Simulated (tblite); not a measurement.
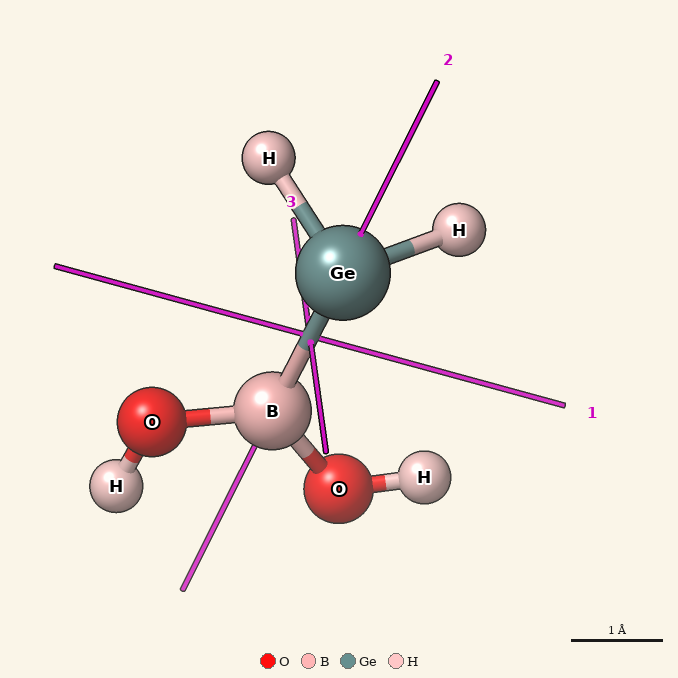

The three principal axes of inertia are drawn and numbered. Depth is shown by fading: the farther an atom, the more it takes the colour of the background. Charge 0, doublet. Computed geometry: GFN2-xTB optimisation. A GFN2-xTB frequency run at this geometry shows a minimum. Masses are those of the most abundant isotopes; constants are for the rigid equilibrium geometry.

### Which line is the a axis (least moment of inertia), which b and which c?

a is line 2, b is line 1, c is line 3; the moments are 53.0, 196, 246 u Å².

### What kind of rotor is it, and what are its rotational constants in GHz?

An asymmetric top (C1): A = 9.54, B = 2.57, C = 2.05 GHz. Ray's parameter κ is −0.86, close to the prolate limit.

The GFN2-xTB harmonic vibrations run behind this (8 atoms in its input) took 0.12 s on one thread of Intel Xeon at 2.6 GHz, with a peak memory of 0.18 GiB. The host was shared, so the time is rough.
